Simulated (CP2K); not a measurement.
# Core excitations of carbon monoxide

Where do the core excitations of carbon monoxide lie (O K edge), and which settings decide that?

Program: CP2K 2026.2. Level of theory: linear-response TDDFT with core-valence separation, all-electron GAPW. Results are calculated unless marked as measured.

### 1. The starting structure

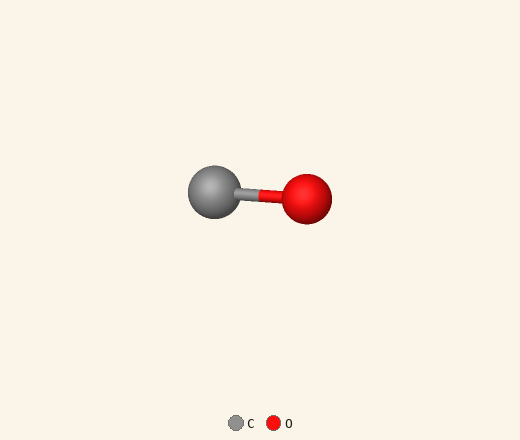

The cell as given, tilted (carbon grey, oxygen red).

Bond lengths: C1–O2 1.128 Å.

### 2. Relaxing the start structure

The start structure is a rough guess, built from the bonding pattern.

The input, run.inp:

```
&GLOBAL
  PROJECT mol
  RUN_TYPE GEO_OPT
  PRINT_LEVEL LOW
  PREFERRED_DIAG_LIBRARY SCALAPACK
&END GLOBAL
&MOTION
  &GEO_OPT
    OPTIMIZER BFGS
    MAX_ITER 60
    MAX_FORCE 6.0E-4
    MAX_DR 6.0E-3
    RMS_DR 3.0E-3
  &END GEO_OPT
&END MOTION
&FORCE_EVAL
  &DFT
    BASIS_SET_FILE_NAME BASIS_MOLOPT_UZH
    POTENTIAL_FILE_NAME POTENTIAL_UZH
    CHARGE 0
    &MGRID
      CUTOFF 320
      REL_CUTOFF 40
    &END MGRID
    &SCF
      EPS_SCF 1.0E-6
      MAX_SCF 60
    &END SCF
    &XC
      &XC_FUNCTIONAL PBE
      &END XC_FUNCTIONAL
    &END XC
  &END DFT
  &SUBSYS
    &CELL
      ABC 9 9 9
      PERIODIC XYZ
    &END CELL
    &TOPOLOGY
      &CENTER_COORDINATES
      &END CENTER_COORDINATES
    &END TOPOLOGY
    &COORD
      C     0.564100    0.000000    0.000000
      O    -0.564100    0.000000    0.000000
    &END COORD
    &KIND C
      BASIS_SET TZV2P-MOLOPT-PBE-GTH-q4
      POTENTIAL GTH-PBE-q4
    &END KIND
    &KIND O
      BASIS_SET TZV2P-MOLOPT-PBE-GTH-q6
      POTENTIAL GTH-PBE-q6
    &END KIND
  &END SUBSYS
&END FORCE_EVAL
```

Launch:

```console
$ OMP_NUM_THREADS=2 cp2k.psmp -i run.inp -o run.out
```

Numbers of over 12 decimals in the logs are rounded to 6 here.

The program printed:

```text
 [... set-up and first SCF ...]
    12 DIIS/Diag.  0.14E-05    0.2     0.00000053       -21.6790976235 -5.00E-11
  *** SCF run converged in    12 steps ***
  Electronic density on regular grids:         -9.9999999809        0.0000000191
  Core density on regular grids:                9.9999999995       -0.0000000005
  Total charge density on r-space grids:        0.0000000187
  Total charge density g-space grids:           0.0000000187
  Overlap energy of the core charge distribution:               3.71481e-06
[...]
Total charge density on r-space grids:        0.0000000519
  Total charge density g-space grids:           0.0000000519
  Overlap energy of the core charge distribution:               2.58333e-06
  Self energy of the core charge distribution:                -54.873384
  Core Hamiltonian energy:                                     15.647149
  Hartree energy:                                              22.619008
  Exchange-correlation energy:                                 -5.072454
  Total energy:                                               -21.679678
 ENERGY| Total FORCE_EVAL ( QS ) energy [hartree]            -21.679678
```

Elapsed: 17 s, on 2 threads of Arm Neoverse V2, shared host; peak memory 0.49 GiB; 30 s of CPU time.

The optimisation converged. Bond lengths (Å): C1–O2 1.143.

### 3. O K edge, PBEh(45%), aug-cc-pVTZ

One atom of each bonding pattern is excited: O2 (bonded to C).

The input, run.inp:

```
&GLOBAL
  PROJECT mol
  RUN_TYPE ENERGY
  PRINT_LEVEL LOW
  PREFERRED_DIAG_LIBRARY SCALAPACK
&END GLOBAL
&FORCE_EVAL
  &DFT
    BASIS_SET_FILE_NAME EMSL_BASIS_SETS
    POTENTIAL_FILE_NAME POTENTIAL
    AUTO_BASIS RI_XAS MEDIUM
    CHARGE 0
    &MGRID
      CUTOFF 300
      REL_CUTOFF 50
      NGRIDS 5
    &END MGRID
    &QS
      METHOD GAPW
    &END QS
    &POISSON
      PERIODIC NONE
      PSOLVER WAVELET
    &END POISSON
    &SCF
      SCF_GUESS ATOMIC
      EPS_SCF 1.0E-07
      MAX_SCF 60
    &END SCF
    &XC
      &XC_FUNCTIONAL
        &HYB_GGA_XC_PBEH
          _BETA 0.45
        &END HYB_GGA_XC_PBEH
      &END XC_FUNCTIONAL
      &HF
        FRACTION 0.45
        &MEMORY
          MAX_MEMORY 3600
        &END MEMORY
      &END HF
    &END XC
    &XAS_TDP
      &DONOR_STATES
        DEFINE_EXCITED BY_INDEX
        ATOM_LIST 2
        STATE_TYPES 1s
        N_SEARCH 2
        LOCALIZE
      &END DONOR_STATES
      TAMM_DANCOFF T
      N_EXCITED 30
      GRID O 150 200
      &KERNEL
        RI_REGION 3
        &XC_FUNCTIONAL
          &HYB_GGA_XC_PBEH
            _BETA 0.45
          &END HYB_GGA_XC_PBEH
        &END XC_FUNCTIONAL
        &EXACT_EXCHANGE
          FRACTION 0.45
        &END EXACT_EXCHANGE
      &END KERNEL
    &END XAS_TDP
    &LOCALIZE
    &END LOCALIZE
  &END DFT
  &SUBSYS
    &CELL
      ABC 10 10 10
      PERIODIC NONE
    &END CELL
    &TOPOLOGY
      &CENTER_COORDINATES
      &END CENTER_COORDINATES
    &END TOPOLOGY
    &COORD
      C     0.571377    0.000000    0.000000
      O    -0.571377   -0.000000   -0.000000
    &END COORD
    &KIND C
      BASIS_SET aug-cc-pVTZ
      POTENTIAL ALL
    &END KIND
    &KIND O
      BASIS_SET aug-cc-pVTZ
      POTENTIAL ALL
    &END KIND
  &END SUBSYS
&END FORCE_EVAL
```

The program printed:

```text
[banner, memory and clock lines left out]
 [... set-up lines ...]
 [... banner ...]
 TOTAL NUMBERS AND MAXIMUM NUMBERS
  Total number of            - Atomic kinds:                                   2
                             - Atoms:                                          2
                             - Shell sets:                                    26
                             - Shells:                                        28
                             - Primitive Cartesian functions:                 44
                             - Cartesian basis functions:                    110
                             - Spherical basis functions:                     92
  Maximum angular momentum of the orbital basis functions:                     3
 SCF PARAMETERS         Density guess:                                    ATOMIC
                        max_scf:                                              60
                        max_scf_history:                                       0
                        max_diis:                                              4
                        eps_scf:                                        1.00E-07
                        eps_scf_history:                                0.00E+00
                        eps_diis:                                       1.00E-01
                        eps_eigval:                                     1.00E-05
                        level_shift [a.u.]:                             0.000000
                        Mixing method:                           DIRECT_P_MIXING
                        No outer SCF
 Extrapolation method: initial_guess
 Number of electrons:                                                         14
 Number of occupied orbitals:                                                  7
 Number of molecular orbitals:                                                 7
 Number of orbital functions:                                                 92
 Number of independent orbital functions:                                     92
 SCF WAVEFUNCTION OPTIMIZATION
  Step     Update method      Time    Convergence         Total energy    Change
     1 P_Mix/Diag. 0.40E+00    3.5     0.18544689      -113.3299347578 -1.13E+02
     2 P_Mix/Diag. 0.40E+00    0.7     0.11443942      -113.2430865853  8.68E-02
     3 P_Mix/Diag. 0.40E+00    0.7     0.06980497      -113.2197211617  2.34E-02
     4 DIIS/Diag.  0.75E-02    0.7     0.04285905      -113.2159168465  3.80E-03
     5 DIIS/Diag.  0.15E-01    0.7     0.01425144      -113.2247838309 -8.87E-03
     6 DIIS/Diag.  0.34E-01    0.7     0.01319072      -113.2239874239  7.96E-04
     7 DIIS/Diag.  0.17E-01    0.7     0.01220461      -113.2247426070 -7.55E-04
     8 DIIS/Diag.  0.52E-03    0.7     0.00034698      -113.2249781871 -2.36E-04
     9 DIIS/Diag.  0.20E-03    0.7     0.00002550      -113.2249783525 -1.65E-07
    10 DIIS/Diag.  0.55E-04    0.7     0.00000995      -113.2249783611 -8.57E-09
    11 DIIS/Diag.  0.61E-05    0.7     0.00000126      -113.2249783619 -8.01E-10
    12 DIIS/Diag.  0.16E-05    0.7     0.00000038      -113.2249783619 -1.46E-11
    13 DIIS/Diag.  0.54E-07    0.7     9.2165E-09      -113.2249783619 -9.81E-13
  *** SCF run converged in    13 steps ***
  Electronic density on regular grids:        -10.1834447215        3.8165552785
  Core density on regular grids:               14.0000000000        0.0000000000
  Hard and soft densities (Lebedev):          -67.0761076887      -63.2595530447
  Total Rho_soft + Rho1_hard - Rho1_soft      -13.9999993655
  Total charge density (r-space):               0.0000006345
  Total Rho_soft + Rho0_soft (g-space):         0.0000004863
  Overlap energy of the core charge distribution:               9.91871e-06
  Self energy of the core charge distribution:               -102.022867
  Core Hamiltonian energy:                                    -14.167285
  Hartree energy:                                              20.997747
  Exchange-correlation energy:                                 -3.015575
  Hartree-Fock Exchange energy:                                -5.982885
  GAPW| Exc from hard and soft atomic rho1:                    -4.747874
  GAPW| local Eh = 1 center integrals:                         -4.286249
  Total energy:                                              -113.224978
  !===========================================================================!
  !                              XAS TDP                                      !
  !    Starting TDDFPT driven X-rays absorption spectroscopy calculations     !
  !===========================================================================!
  # Create and initialize the XAS_TDP environment
 LOCALIZE| The spread relative to a set of orbitals is computed
 LOCALIZE| Orbitals to be localized: Those with index between          1 and        2
 LOCALIZE| Spread defined by the Berry phase operator
 LOCALIZE| Optimal unitary transformation generated by Jacobi algorithm
  XAS_TDP| Reference calculation: Restricted Closed-Shell Kohn-Sham
  XAS_TDP| Tamm-Dancoff Approximation (TDA): On
  XAS_TDP| Transition Dipole Representation: VELOCITY
  XAS_TDP| EPS_PGF_XAS: 1.0E-05 (= EPS_PGF_ORB)
  XAS_TDP| EPS_FILTER: 1.0E-10
  XAS_TDP| Radial Grid(s) Info: Kind,  na,  nr
                                   O, 150, 200
  XAS_TDP| RI Region's Radius:  3.00 Ang
  XAS_TDP| XC Kernel Functional(s) used for the kernel:
 [... set-up lines ...]
  XAS_TDP| Exact Exchange Kernel: Yes
  EXACT_EXCHANGE| Scale: 0.450
  EXACT_EXCHANGE| Potential : Coulomb
  EXACT_EXCHANGE| EPS_SCREENING: 1.0E-08
  XAS_TDP| Overlap matrix occupation:  1.00
  # Localizing core orbitals for better identification
    Spread Functional     sum_in -w_i ln(|z_in|^2)    sum_in w_i(1-|z_in|^2)
                          sum_in w_i(1-|z_in|^2)/n
    Initial Spread (Berry) :                 0.1520092947        0.1517780753
                                             0.0758890376
    Localization by iterative Jacobi rotation
    Localization  for spin   1 converged in      1 iterations
    Spread Functional     sum_in -w_i ln(|z_in|^2)    sum_in w_i(1-|z_in|^2)
                          sum_in w_i(1-|z_in|^2)/n
    Total Spread (Berry) :                   0.1520091376        0.1517779187
                                             0.0758889593
  # Diagonalize localized MOs wrt the KS matrix in the subspace of each excited
    atom for better donor state identification.
  # Assign the relevant subset of the    2  lowest energy MOs to excited atoms
                    Associated    Associated        Distance to   MO spread (Ang^2)
  Spin  MO index    atom index     atom kind    MO center (Ang)   -w_i ln(|z_ij|^2)
     1         1             2             O          1.386E-04           1.499E-02
  # Integrating the xc kernel on the atomic grids ...
      Excited atom, natoms in RI_REGION:
                 2                    2
  # Computing the RI 3-center Coulomb integrals ...
  # Computing the RI 3-center Exchange integrals for batch    1(/   1) of 1 atoms of kind: O
  # Start of calculations for donor state of type 1s for atom   2 of kind O
    The following localized MO(s) have been associated with the donor state(s)
    based on the overlap with the components of a minimal STO basis:
                                             Spin   MO index     overlap(sum)
                                                1          1          1.00011
    The next best overlap for spin 1 is 0.00000 for MO with index    1
    Mulliken population analysis retricted to the associated MO(s) yields:
                                                  Spin  MO index     charge
                                                     1         1      1.001
    Calculations done:
    First singlet XAS excitation energy (eV):                529.111126
  !===========================================================================!
  !     End of TDDFPT driven X-rays absorption spectroscopy calculations      !
  !===========================================================================!
 ENERGY| Total FORCE_EVAL ( QS ) energy [hartree]           -113.224978
```

Run time: 17 s. Hardware: 2 threads; peak memory 1.1 GiB; 28 s of CPU time.

92 basis functions. The leading line of an atom is its first one with 35 % of the strongest within 2.5 eV of its lowest line over the strength cut. The first lines with a strength over 0.0015, states within 0.01 eV together:

```csv
atom,energy (eV),states,"strength, one atom"
O2 (bonded to C),529.11,2,0.0844
,537.00,1,0.0027
,537.31,2,0.0105
,541.35,1,0.0184
,542.41,2,0.0075
,543.87,2,0.0027
,544.48,1,0.0026
```

On this uncorrected scale the thresholds (GW2X ionisation energy less its shift, from the run below) lie at O2 535.7 eV; lines above them are discretised continuum.

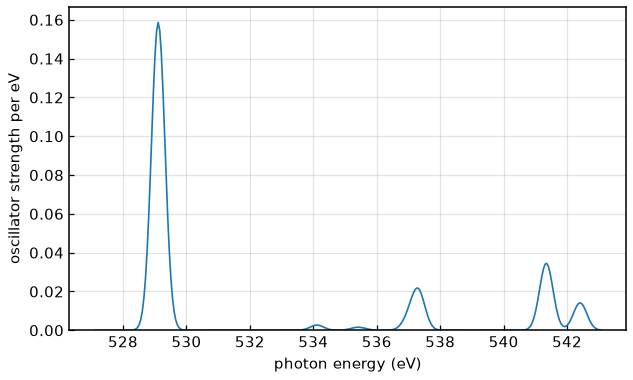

The O K spectrum of all atoms, Gaussian full width 0.5 eV.

### 4. GW2X correction, O K edge

Changed: GW2X switched on. The orbitals of the earlier run with this functional and basis are copied in, so most of the SCF is skipped.

run.inp, as its differences from that of step 3:

```diff
@@ -25,3 +25,3 @@
     &SCF
-      SCF_GUESS ATOMIC
+      SCF_GUESS RESTART
       EPS_SCF 1.0E-07
@@ -64,2 +64,4 @@
       &END KERNEL
+      &GW2X
+      &END GW2X
     &END XAS_TDP
```

The program printed:

```text
 [... SCF ...]
 Total energy:                                              -113.224978
 [...]
  # Start of calculations for donor state of type 1s for atom   2 of kind O
    The following localized MO(s) have been associated with the donor state(s)
    based on the overlap with the components of a minimal STO basis:
                                             Spin   MO index     overlap(sum)
                                                1          1          1.00011
    The next best overlap for spin 1 is 0.00000 for MO with index    1
    Mulliken population analysis retricted to the associated MO(s) yields:
                                                  Spin  MO index     charge
                                                     1         1      1.001
    - GW2X correction for donor MO with spin  1 and MO index    1:
                             iteration                convergence (eV)
                                     1                       17.676955
                                     2                        4.894882
                                     3                        0.126093
                                     4                        0.000068
      Final GW2X shift for this donor MO (eV):   3.824100
    Calculations done:
    First singlet XAS excitation energy (eV):                532.935227
    Ionization potentials for XPS (GW2X):                    539.489736
  !===========================================================================!
  !     End of TDDFPT driven X-rays absorption spectroscopy calculations      !
  !===========================================================================!
 ENERGY| Total FORCE_EVAL ( QS ) energy [hartree]           -112.773945
```

Elapsed: 8.9 s, on 2 threads; peak memory 1.1 GiB; 14 s of CPU time.

The closing ENERGY line (-112.774 Ha) differs from the SCF total energy (-113.225 Ha); it is printed after the GW2X step and isn't used here.

Against PBEh(45%) in aug-cc-pVTZ, the leading line moves by +3.82 eV, to 532.93 eV.

| atom | GW2X shift (eV) | core ionisation energy (eV) | leading line (eV) | term value (eV) |
| --- | --- | --- | --- | --- |
| O2 | 3.82 | 539.49 | 532.93 | 6.56 |

### 5. Another functional, O K edge

Changed: functional from PBEh(45%) to PBEh(60%).

run.inp, as its differences from that of step 3:

```diff
@@ -32,3 +32,3 @@
         &HYB_GGA_XC_PBEH
-          _BETA 0.45
+          _BETA 0.60
         &END HYB_GGA_XC_PBEH
@@ -36,3 +36,3 @@
       &HF
-        FRACTION 0.45
+        FRACTION 0.6
         &MEMORY
@@ -57,3 +57,3 @@
           &HYB_GGA_XC_PBEH
-            _BETA 0.45
+            _BETA 0.60
           &END HYB_GGA_XC_PBEH
@@ -61,3 +61,3 @@
         &EXACT_EXCHANGE
-          FRACTION 0.45
+          FRACTION 0.6
         &END EXACT_EXCHANGE
```

The program printed:

```text
 [... SCF ...]
 Total energy:                                              -113.225155
 [...]
  # Start of calculations for donor state of type 1s for atom   2 of kind O
    The following localized MO(s) have been associated with the donor state(s)
    based on the overlap with the components of a minimal STO basis:
                                             Spin   MO index     overlap(sum)
                                                1          1          0.99985
    The next best overlap for spin 1 is 0.00000 for MO with index    1
    Mulliken population analysis retricted to the associated MO(s) yields:
                                                  Spin  MO index     charge
                                                     1         1      1.000
    Calculations done:
    First singlet XAS excitation energy (eV):                534.832252
  !===========================================================================!
  !     End of TDDFPT driven X-rays absorption spectroscopy calculations      !
  !===========================================================================!
 ENERGY| Total FORCE_EVAL ( QS ) energy [hartree]           -113.225155
```

The job ended after 18 s (2 threads; peak memory 1.1 GiB; 29 s of CPU time).

Against PBEh(45%) in aug-cc-pVTZ, the leading line moves by +5.72 eV, to 534.83 eV; the strength of O2's goes from 0.0844 to 0.0953. The next line of O2 over the strength cut lies 5.97 eV higher, against 7.89.

### 6. Another functional, O K edge

Changed: functional from PBEh(45%) to PBE0.

run.inp, as its differences from that of step 3:

```diff
@@ -32,3 +32,2 @@
         &HYB_GGA_XC_PBEH
-          _BETA 0.45
         &END HYB_GGA_XC_PBEH
@@ -36,3 +35,3 @@
       &HF
-        FRACTION 0.45
+        FRACTION 0.25
         &MEMORY
@@ -57,3 +56,2 @@
           &HYB_GGA_XC_PBEH
-            _BETA 0.45
           &END HYB_GGA_XC_PBEH
@@ -61,3 +59,3 @@
         &EXACT_EXCHANGE
-          FRACTION 0.45
+          FRACTION 0.25
         &END EXACT_EXCHANGE
```

The program printed:

```text
 [... SCF ...]
 Total energy:                                              -113.226320
 [...]
  # Start of calculations for donor state of type 1s for atom   2 of kind O
    The following localized MO(s) have been associated with the donor state(s)
    based on the overlap with the components of a minimal STO basis:
                                             Spin   MO index     overlap(sum)
                                                1          1          1.00047
    The next best overlap for spin 1 is 0.00000 for MO with index    1
    Mulliken population analysis retricted to the associated MO(s) yields:
                                                  Spin  MO index     charge
                                                     1         1      1.001
    Calculations done:
    First singlet XAS excitation energy (eV):                521.374239
  !===========================================================================!
  !     End of TDDFPT driven X-rays absorption spectroscopy calculations      !
  !===========================================================================!
 ENERGY| Total FORCE_EVAL ( QS ) energy [hartree]           -113.226320
```

It took 16 s on 2 threads; peak memory 1.1 GiB.

Against PBEh(45%) in aug-cc-pVTZ, the leading line moves by -7.74 eV, to 521.37 eV; the strength of O2's goes from 0.0844 to 0.0707. The next line of O2 over the strength cut lies 6.55 eV higher, against 7.89.

(Part 1 of 2 ends here.)

[Banner, clock and machine lines of the logs are left out without a mark of their own.]

[Logs are printed without paths, hosts, clocks, repeated set-up lines and the standing remarks that a program may print on its own settings, such as how far it seeks lower states.]

[Hosts, paths, dates, database ids (printed as entryN), source tags and the programs' standing remarks are cut or masked in the printed files.]
